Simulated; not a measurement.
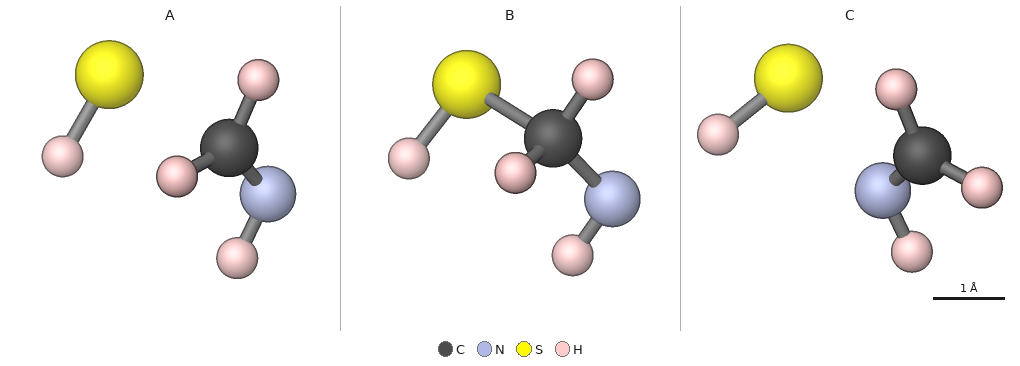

Three geometries of CH$_{4}$NS (multiplicity 2): a saddle point and the two minima that it joins, in shuffled order. The picture is a ball-and-stick view, seen at a tilt. Sticks join atoms that are closer than about 1.2 times the sum of their covalent radii (a little more with hydrogen).

Stationary points at PBE0-D4/def2-TZVP, single-point energies with wB97X-V, BLYP-D4, PBE-QIDH, B97M-V, B3LYP-D4, RPA@PBE (def2-TZVPP where no basis is named). The energies are electronic, without zero-point or thermal terms, and both ends are the minima reached downhill from the saddle, with any fragments still in contact.

Which frame is the transition state, what reaction does it lead through, and what barrier is to be expected?

Answer. Frame A is the saddle point. Counted by bonded pieces, C holds CH₃N + SH and B holds CH₄NS. From C over the saddle to B, a bond forms: C–S (3.38 → 2.47 → 1.83 Å). The saddle has one imaginary mode, 178i cm⁻¹. With wB97X-V the barrier is 24.9 kJ/mol from C and 46.7 kJ/mol from B, and B lies 21.8 kJ/mol below C.

```
   level  barrier from C (kJ/mol)  barrier from B (kJ/mol)  B less C (kJ/mol)
 wB97X-V                     24.9                     46.7              −21.8
 BLYP-D4                     20.5                     14.9                5.5
PBE-QIDH                     25.6                     55.2              −29.6
  B97M-V                     20.6                     40.6              −20.0
B3LYP-D4                     22.5                     28.0               −5.6
 RPA@PBE                     21.7                     28.7               −6.9
```

Limits of the set-up: the start holds two separate molecules, 2.6 Å apart at their closest, whose relative position is a soft coordinate.

Timing: 21 timed runs behind this (inputs of 7 atoms) took 2.3 to 60 s of wall time each (median 5.5 s), on 2 threads of Arm Neoverse V2. Of these: BLYP-D4/def2-TZVPP (3 runs), 2.3 to 3.7 s each; B3LYP-D4/def2-TZVPP (3 runs), 2.8 to 3.9 s each; B97M-V/def2-TZVPP (3 runs), 9 to 11 s each; wB97X-V/def2-TZVPP (3 runs), 8 to 19 s each; PBE0-D4/def2-TZVP vibrational analysis (3 runs), 57 to 60 s each. This isn't a like-for-like benchmark. The hosts were shared with other jobs. The program was a development build.
